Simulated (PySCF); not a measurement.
# C₅H₇NO: excited-state relaxation

What do calculations give for the excited-state relaxation of C₅H₇NO (`CC#CC(=O)NC`)?

Computed with PySCF 2.14.0 and routines of our own; the level stands in each step. Atoms count from 0.

## Step 1: The system as given

14 atoms, charge 0, multiplicity 1; geometry from: GFN2-xTB.

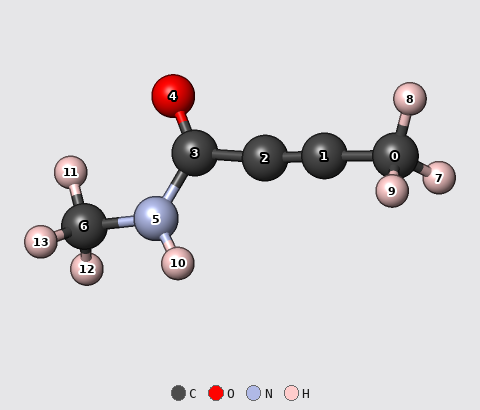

The starting geometry (carbon dark grey, oxygen red, nitrogen light blue, hydrogen pink).

## Step 2: Geometry optimisation at B3LYP/def2-SVP

Job settings and geometry (Å):

```
{"job": {"xc": "B3LYP", "basis": "def2-SVP", "grid": 1, "kind": "geom"}, "charge": 0, "multiplicity": 1}
C      3.251942    -0.169896     1.038596
C      1.903981     0.077225     0.587524
C      0.768407     0.252280     0.232408
C     -0.547514     0.571204    -0.271198
O     -0.759588     1.471657    -1.056384
N     -1.512079    -0.242577     0.229944
C     -2.899062    -0.106337    -0.133409
H      3.700395    -0.962104     0.439592
H      3.848201     0.735429     0.931328
H      3.249076    -0.474948     2.084796
H     -1.254693    -0.970279     0.877355
H     -2.969637     0.726935    -0.831444
H     -3.267199    -1.014426    -0.616169
H     -3.512908     0.105364     0.744921
```

Launch:

```bash
> OMP_NUM_THREADS=1 python excited_run.py task.json out
```

One launch serves the whole session: the jobs run in the order shown.

The log of the run:

```text
step   0  E = -324.43349385  max force = 0.010599
step   1  E = -324.43551884  max force = 0.002752
step   2  E = -324.43553485  max force = 0.001679
step   3  E = -324.43555007  max force = 0.001211
step   4  E = -324.43555389  max force = 0.000952
step   5  E = -324.43555805  max force = 0.000899
step   6  E = -324.43556095  max force = 0.000169
optimisation converged
```

It took 33 s on 1 thread of Arm Neoverse V2, shared host; peak memory 0.53 GiB.

Relaxation path:

```tsv
step	energy from step 0 (eV)	largest force component (eV/Å)
0	0.0000	0.5450
1	-0.0551	0.1415
2	-0.0555	0.0863
3	-0.0560	0.0623
4	-0.0561	0.0490
5	-0.0562	0.0462
6	-0.0562	0.0087
```

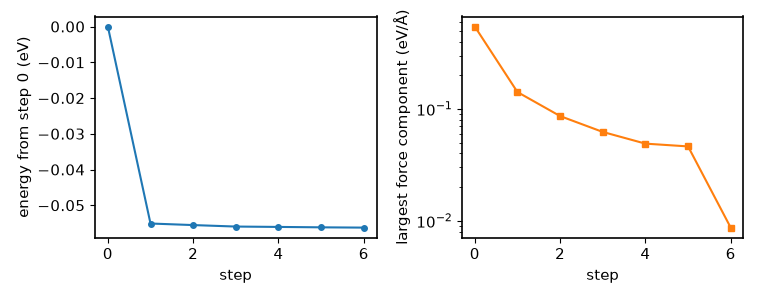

Energy and force, step by step.

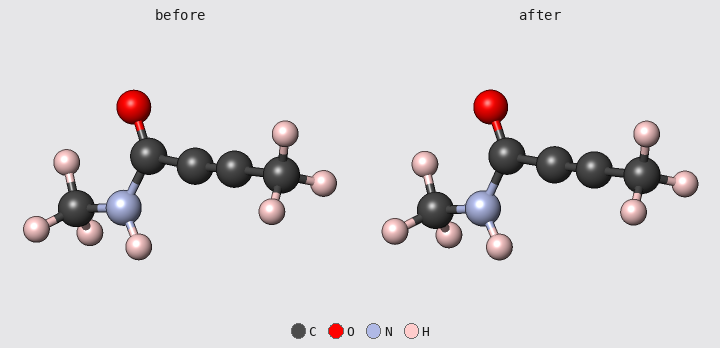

The geometry before (left) and after (right).

Distances of close pairs at the start and the end, largest changes first:

```tsv
bond	before (Å)	after (Å)	change (Å)
C2–C3	1.445	1.465	+0.020
C0–C1	1.443	1.457	+0.015
C0–H7	1.090	1.103	+0.013
C0–H8	1.089	1.102	+0.013
C0–H9	1.090	1.102	+0.013
C1–C2	1.203	1.214	+0.012
C3–N5	1.358	1.370	+0.012
C6–H13	1.092	1.104	+0.011
```

The end geometry stands in the next job.

```tsv
at the end point	value
point group (found at 0.08 Å tolerance)	C1
rotational constants (GHz, main isotopes)	7.862, 1.181, 1.040
dipole moment (D)	4.08
```

## Step 3: Excited-state relaxation: TDA B3LYP/def2-SVP

Job settings and geometry (Å):

```
{"job": {"kind": "xopt", "state": "S1", "method": "TDA", "freq": false, "xc": "B3LYP", "basis": "def2-SVP", "grid": 1}, "charge": 0, "multiplicity": 1}
C      3.425304     0.019804     0.861944
C      2.059168     0.267167     0.419063
C      0.926458     0.485925     0.040053
C     -0.421254     0.790488    -0.445724
O     -0.652472     1.709588    -1.213393
N     -1.381325    -0.053921     0.045053
C     -2.779376     0.063759    -0.306981
H      3.893160    -0.780183     0.264525
H      4.045349     0.924818     0.755517
H      3.453984    -0.290521     1.919312
H     -1.087069    -0.783357     0.682965
H     -2.875776     0.898918    -1.012817
H     -3.154206    -0.854825    -0.790194
H     -3.405936     0.273621     0.577128
```

Level: TDA B3LYP/def2-SVP excited-state geometry optimisation, gas phase.

The log of the run:

```text
final grid: 53504 points
cycle   1  E = -324.2619785740  dE =  9.590e-01  |g| = 9.019e-01  |ddm| = 4.169e+00
cycle   2  E = -323.3522790917  dE =  9.097e-01  |g| = 2.216e+00  |ddm| = 4.882e+00
cycle   3  E = -324.4169457534  dE = -1.065e+00  |g| = 2.657e-01  |ddm| = 4.018e+00
cycle   4  E = -324.4316178458  dE = -1.467e-02  |g| = 1.318e-01  |ddm| = 3.853e-01
cycle   5  E = -324.4347752972  dE = -3.157e-03  |g| = 5.625e-02  |ddm| = 1.281e-01
cycle   6  E = -324.4354603786  dE = -6.851e-04  |g| = 1.964e-02  |ddm| = 5.994e-02
cycle   7  E = -324.4355514691  dE = -9.109e-05  |g| = 6.310e-03  |ddm| = 1.982e-02
cycle   8  E = -324.4355605449  dE = -9.076e-06  |g| = 1.299e-03  |ddm| = 6.324e-03
cycle   9  E = -324.4355609234  dE = -3.785e-07  |g| = 3.777e-04  |ddm| = 2.350e-03
cycle  10  E = -324.4355609540  dE = -3.065e-08  |g| = 7.327e-05  |ddm| = 5.136e-04
cycle  11  E = -324.4355609552  dE = -1.195e-09  |g| = 2.058e-05  |ddm| = 1.032e-04
cycle  12  E = -324.4355609553  dE = -1.046e-10  |g| = 4.672e-06  |ddm| = 2.291e-05
converged SCF energy = -324.4355609553

vertical S1 at the ground-state geometry: 4.8600 eV
step    E(state)/Eh    max force   excitation/eV  root
  0    -324.25960940   0.123748     4.7368      1
  1    -324.28108403   0.011784     3.5951      1
  2    -324.28163417   0.008698     3.6049      1
  3    -324.28177280   0.004257     3.5555      1
  4    -324.28194887   0.002338     3.5250      1
  5    -324.28199802   0.001524     3.5176      1
  6    -324.28204941   0.001693     3.5029      1
  7    -324.28213677   0.002499     3.4798      1
  8    -324.28229892   0.006111     3.4157      1
  9    -324.28248084   0.010060     3.2738      1
 10    -324.28301404   0.009284     3.1980      1
 11    -324.28380833   0.008090     3.0918      1
 12    -324.28414922   0.003978     3.0562      1
 13    -324.28418461   0.004341     3.1933      1
 14    -324.28437926   0.002220     3.1016      1
 15    -324.28443872   0.000713     3.0475      1
 16    -324.28446340   0.000813     3.0522      1
 17    -324.28448060   0.000718     3.0564      1
 18    -324.28448768   0.000455     3.0556      1
 19    -324.28449141   0.000339     3.0509      1
optimisation converged
vertical emission 3.0509 eV, adiabatic 4.1108 eV, Stokes shift 1.8091 eV, reorganisation 0.7492 (excited) and 1.0599 eV (ground)
```

It took 3.4 min on 1 thread of Arm Neoverse V2, shared host; peak memory 0.79 GiB.

Key values:

```tsv
quantity	value
vertical absorption, S1	4.86 eV
adiabatic energy, S1	4.11 eV
vertical emission, S1	3.05 eV
Stokes shift, S1	1.81 eV
geometry moved (RMSD), S1	0.400 Å
```

Bonds of the start that changed most:

```tsv
bond	start (Å)	end (Å)
C2–C3	1.465	1.375
C3–O4	1.220	1.303
C1–C2	1.214	1.279
C0–C1	1.457	1.467
C0–H7	1.103	1.109
C3–N5	1.369	1.365
```

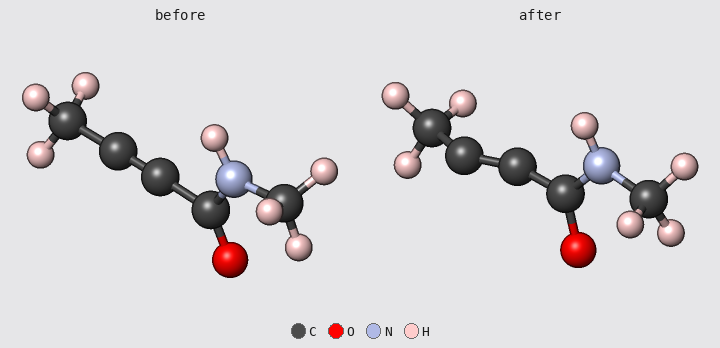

Before and after.

## Step 4: Excited-state relaxation: UKS B3LYP/def2-SVP

Settings changed since step 3:

```diff
@@ -1,2 +1,2 @@
-{"job": {"kind": "xopt", "state": "S1", "method": "TDA", "freq": false, "xc": "B3LYP", "basis": "def2-SVP", "grid": 1}, "charge": 0, "multiplicity": 1}
+{"job": {"kind": "xopt", "state": "T1", "method": "UKS", "freq": false, "xc": "B3LYP", "basis": "def2-SVP", "grid": 1}, "charge": 0, "multiplicity": 1}
 C      3.425304     0.019804     0.861944
```

Method: UKS B3LYP/def2-SVP excited-state geometry optimisation, gas phase.

The log of the run:

```text
final grid: 53504 points
cycle   1  E = -324.2619785740  dE =  9.590e-01  |g| = 9.019e-01  |ddm| = 4.169e+00
cycle   2  E = -323.3522790917  dE =  9.097e-01  |g| = 2.216e+00  |ddm| = 4.882e+00
cycle   3  E = -324.4169457534  dE = -1.065e+00  |g| = 2.657e-01  |ddm| = 4.018e+00
cycle   4  E = -324.4316178458  dE = -1.467e-02  |g| = 1.318e-01  |ddm| = 3.853e-01
cycle   5  E = -324.4347752972  dE = -3.157e-03  |g| = 5.625e-02  |ddm| = 1.281e-01
cycle   6  E = -324.4354603786  dE = -6.851e-04  |g| = 1.964e-02  |ddm| = 5.994e-02
cycle   7  E = -324.4355514691  dE = -9.109e-05  |g| = 6.310e-03  |ddm| = 1.982e-02
cycle   8  E = -324.4355605449  dE = -9.076e-06  |g| = 1.299e-03  |ddm| = 6.324e-03
cycle   9  E = -324.4355609234  dE = -3.785e-07  |g| = 3.777e-04  |ddm| = 2.350e-03
cycle  10  E = -324.4355609540  dE = -3.065e-08  |g| = 7.327e-05  |ddm| = 5.136e-04
cycle  11  E = -324.4355609552  dE = -1.195e-09  |g| = 2.058e-05  |ddm| = 1.032e-04
cycle  12  E = -324.4355609553  dE = -1.046e-10  |g| = 4.672e-06  |ddm| = 2.291e-05
converged SCF energy = -324.4355609553

vertical T1 at the ground-state geometry: 4.5371 eV
step    E(state)/Eh    max force   <S^2>
  0    -324.27333368   0.091067    2.0149
  1    -324.29316662   0.019987    2.0171
  2    -324.29592801   0.010044    2.0175
  3    -324.29869771   0.019773    2.0187
  4    -324.30175991   0.024236    2.0195
  5    -324.30387135   0.030507    2.0200
  6    -324.30571396   0.020909    2.0196
  7    -324.30650201   0.005230    2.0197
  8    -324.30683420   0.005618    2.0202
  9    -324.30716503   0.006303    2.0204
 10    -324.30764899   0.006279    2.0205
 11    -324.30783200   0.004600    2.0203
 12    -324.30789781   0.002655    2.0199
 13    -324.30795141   0.002386    2.0200
 14    -324.30798634   0.001284    2.0200
 15    -324.30801871   0.001673    2.0200
 16    -324.30802794   0.001079    2.0199
 17    -324.30803559   0.000445    2.0199
optimisation converged
vertical emission 1.8099 eV, adiabatic 3.4701 eV, Stokes shift 2.7273 eV, reorganisation 1.0670 (excited) and 1.6603 eV (ground)
```

Run time: 3.3 min. Hardware: 1 thread of Arm Neoverse V2, shared host; peak memory 0.59 GiB.

Key values:

```tsv
quantity	value
vertical gap at the ground-state geometry, T1	4.54 eV
adiabatic energy, T1	3.47 eV
vertical gap at the relaxed geometry, T1	1.81 eV
difference of the two gaps, T1	2.73 eV
geometry moved (RMSD), T1	1.240 Å
```

Bonds of the start that changed most:

```tsv
bond	start (Å)	end (Å)
C3–O4	1.220	1.309
C2–C3	1.465	1.383
C3–N5	1.369	1.424
C1–C2	1.214	1.233
N5–H10	1.013	1.021
N5–C6	1.446	1.454
```

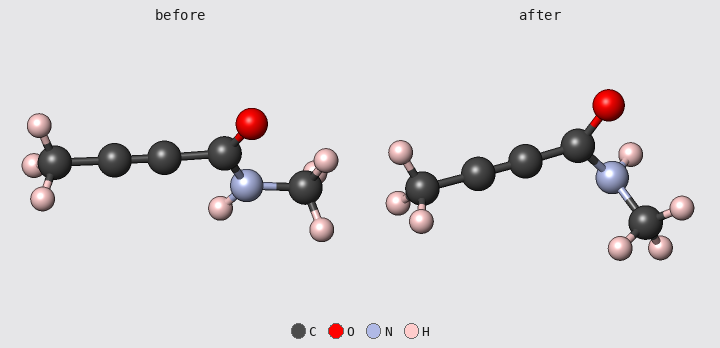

Before and after.

## Step 5: What came out

| quantity | value |
| --- | --- |
| point group | C1 |
| rotational constants (main isotopes) | 7.86, 1.18, 1.04 GHz |
| vertical absorption, S1 (step 3, TDA B3LYP/def2-SVP) | 4.86 eV |
| adiabatic energy, S1 (step 3, TDA B3LYP/def2-SVP) | 4.11 eV |
| vertical emission, S1 (step 3, TDA B3LYP/def2-SVP) | 3.05 eV |
| Stokes shift, S1 (step 3, TDA B3LYP/def2-SVP) | 1.81 eV |
| vertical gap at the ground-state geometry, T1 (step 4, UKS B3LYP/def2-SVP) | 4.54 eV |
| adiabatic energy, T1 (step 4, UKS B3LYP/def2-SVP) | 3.47 eV |
| vertical gap at the relaxed geometry, T1 (step 4, UKS B3LYP/def2-SVP) | 1.81 eV |
| difference of the two gaps, T1 (step 4, UKS B3LYP/def2-SVP) | 2.73 eV |

In words: The optimisation took 6 steps and gained 0.056 eV; among the close pairs (by a distance rule), C2–C3 changed most, from 1.445 to 1.465 Å. In steps 3, 4 the harmonic model is doubtful. Where no frequencies were run, the relaxed excited state may be a saddle. In step 3 (excited-state relaxation), among the bonds C2–C3 changes most, from 1.465 to 1.375 Å. The atoms move far more than that, so angles or torsions carry the main change. In step 4 (excited-state relaxation), among the bonds C3–O4 changes most, from 1.220 to 1.309 Å. The atoms move far more than that, so angles or torsions carry the main change. ΔSCF (UKS) and response values aren't on one footing and may follow different states, so their differences aren't method errors alone, and singlets and triplets from the two don't rank.
